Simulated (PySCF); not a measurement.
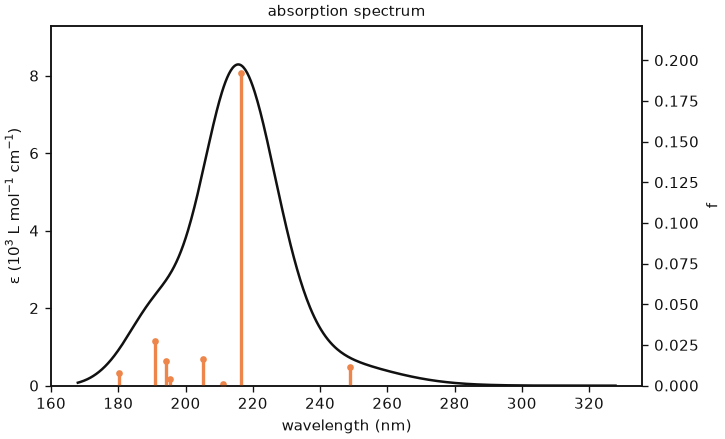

Vertical TDDFT excitations, ωB97X-D/def2-SVPD with PySCF, at a GFN2-xTB geometry (no frequency check), gas phase. Only the first 8 singlet excitations are included; each is broadened by a Gaussian of 1/e half-width 0.40 eV. Sticks give oscillator strengths (right axis).

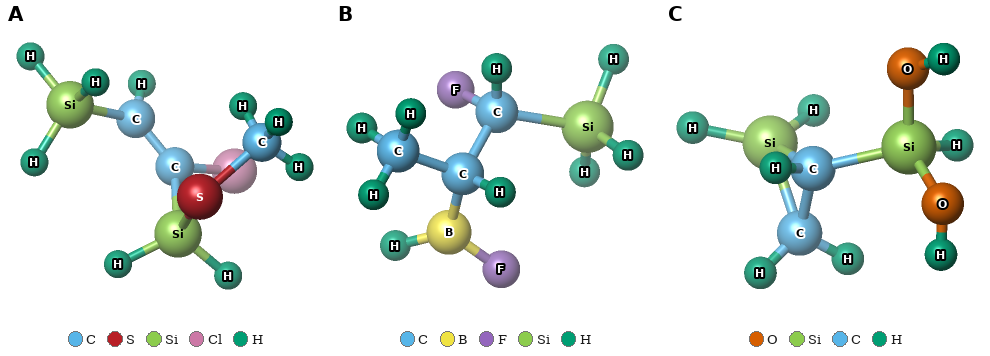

Which molecule gives this spectrum? Choose among the lettered structures.

Structure A, C₃H₉ClSSi₂, SMILES CS[SiH2]/C(Cl)=C\[SiH3]. Its lowest singlet lies at 4.98 eV (f = 0.012) and the brightest of those computed is S2 at 5.73 eV (217 nm), f = 0.192, mainly HOMO−1 → LUMO (95 %).

Caveats: the tight-binding geometry is rougher than a DFT one and adds to the error; one conformer of a flexible molecule; core orbitals are frozen in the response.

Run times: 3 timed runs behind this (TDDFT wB97X-D/def2-SVPD; inputs of 14 to 16 atoms) needed 63 s to 1.8 min of wall time each, on one thread of Arm Neoverse N1. The hosts were shared with other jobs, which can slow a run.
